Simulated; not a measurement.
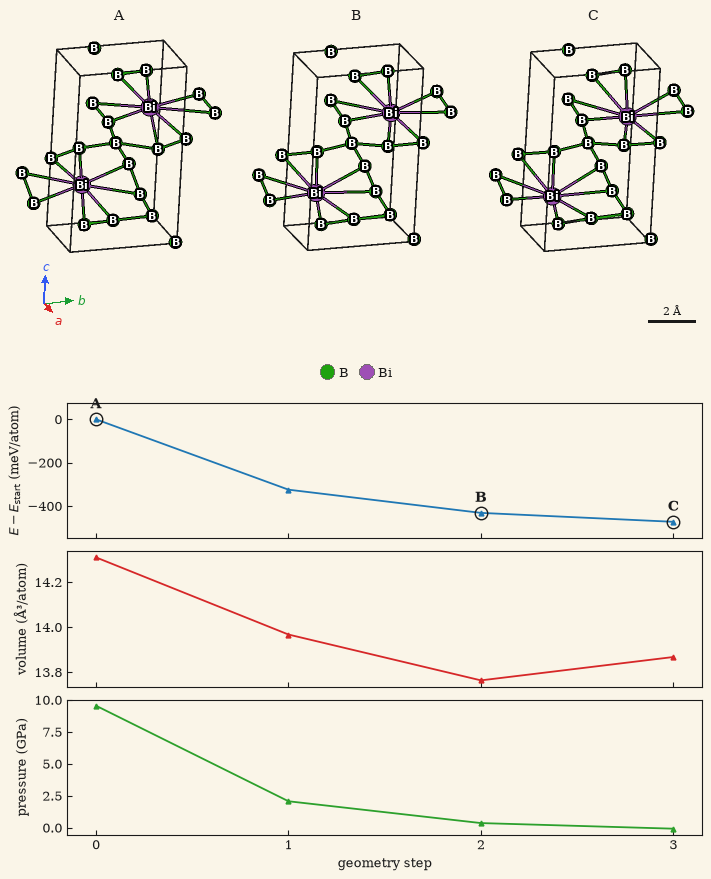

Frames of a relaxation of a crystal of BiB5 (a generated structure, set up in P1) (coarse preliminary run), marked on the history of the run. A ball-and-stick model of the cell of the calculation, reduced to other axes, seen slightly off an axis. Lengths and directions refer to the drawn axes.

Theory: DFT PBE, scalar-relativistic, plane waves, PAW. Settings: plane-wave cutoff 420 eV; k-point mesh 6 × 6 × 6; occupations gaussian; smearing width 0.2 eV; no spin polarisation; cell and atoms relaxed; force threshold 0.025 eV/Å; at most 60 steps.

**What happens along the run?**

The run was cut off at its time limit before the relaxation converged, so the last structure is only a point on the way. The energy falls by 472 meV per atom in 3 geometry steps. The largest force component goes from 14 to 1.1 eV/Å. The pressure goes from 9.55 to −0.07 GPa. A Bi atom moves most relative to the cell: 0.51 Å along [3 −2 −2]. By element the largest moves are Bi 0.51 Å, B 0.40 Å. The drawn cell changes as follows: a 4.903 → 4.893 Å (−0.2 %), b 4.906 → 4.866 Å (−0.8 %), c 8.600 → 8.517 Å (−1.0 %), α 74.2° → 73.7°, β 75.8° → 74.8°, γ 60.5° → 59.8°; the volume changes by −3.1 %. Near-neighbour distances that change, for instance: B–Bi 3.531 → 2.910 Å, B–Bi 3.340 → 2.917 Å, B–Bi 2.245 → 2.610 Å, B–B 2.493 → 2.127 Å. Bond angles that change, for instance: Bi–B–Bi 154.2° → 133.2°, B–B–B 150.6° → 171.6°, B–B–Bi 90.2° → 71.7°. The space group stays P1 (No. 1). The run took 7.3 min on 1 thread of Arm Neoverse V1 (shared host), peak memory 0.81 GiB. From step 0 to 2: B and Bi atoms move most (0.35 Å), volume −3.8 %, energy −431 meV per atom. From step 2 to 3: a Bi atom moves most (0.20 Å), volume +0.8 %, energy −41.1 meV per atom.

```
step  E − E(0), meV/atom  largest force component, eV/Å  pressure, GPa  volume, Å³/atom
   0                0.00                        14.0857           9.55           14.310
   1             -324.10                         5.1416           2.08           13.968
   2             -431.03                         0.9402           0.37           13.764
   3             -472.16                         1.0740          -0.07           13.868
```
